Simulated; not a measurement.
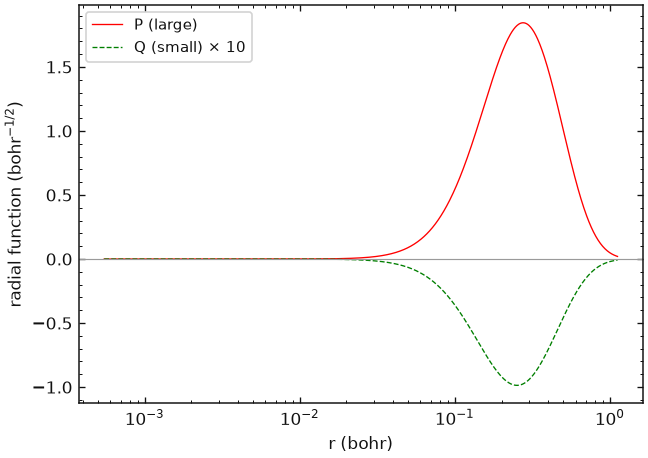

System: U³⁵⁺ (Z = 92, 57 electrons), configuration [Kr] 4d10 4f11 (4f5/2: 6, 4f7/2: 5). Level of theory: Dirac Kohn-Sham, PBEsol, spin-unpolarised, spherical densities, finite nucleus. Computed with the in-house radial solver.

The plot shows the large and small radial components of one occupied spinor.

Which spinor (n, l, j) is it?

Answer. It is 4f7/2. The spinor has κ = −4: the large component has l = 3 and 0 radial nodes, the small one has l = 4. The small component carries 0.27 % of the norm; ⟨r⟩ = 0.330 bohr and the eigenvalue is −1451 eV. The nodes of P give n − l − 1 and its extent picks the shell; Q has as many nodes as P for κ < 0 and one more for κ > 0.

The run behind this took 0.1 s of wall time on one thread (processor not recorded).
